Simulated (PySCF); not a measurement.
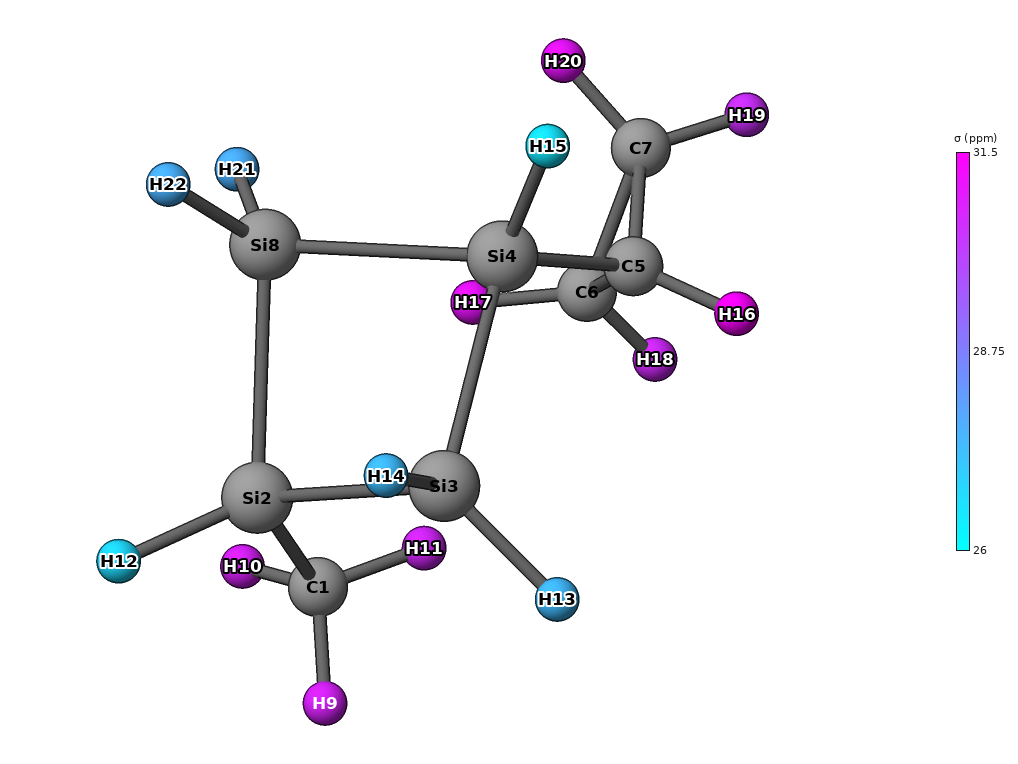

Atoms are coloured by their isotropic NMR shieldings (H only, the others grey). The computed structure is the end point of a PBE0-D3(BJ)/def2-SVP optimisation. No frequency run is at hand to confirm it as a minimum. Method: GIAO mPW1PW91/pcSseg-1 NMR shielding, non-relativistic, gas phase (PySCF 2.14.0).

Q: Which H atom is the most shielded (lowest chemical shift)?

A: H16 (31.43 ppm).

Q: Which H atom is the least shielded (highest chemical shift)?

A: H15 (26.50 ppm).

Q: How wide is the range of H shifts?

A: 4.93 ppm.

Give the isotropic NMR shieldings of the H atoms atom by atom.

```csv
atom,σ (ppm)
H9,30.71
H10,30.75
H11,30.63
H12,26.74
H13,27.42
H14,27.41
H15,26.50
H16,31.43
H17,31.03
H18,30.56
H19,30.43
H20,31.05
H21,27.67
H22,27.63
```

Time and hardware: the mPW1PW91/pcSseg-1 NMR shielding run behind this (22 atoms in its input) took 39 s of wall time on one thread of Arm Neoverse V2, with a peak memory of 1.2 GiB. The host was shared with other jobs, which can slow a run.
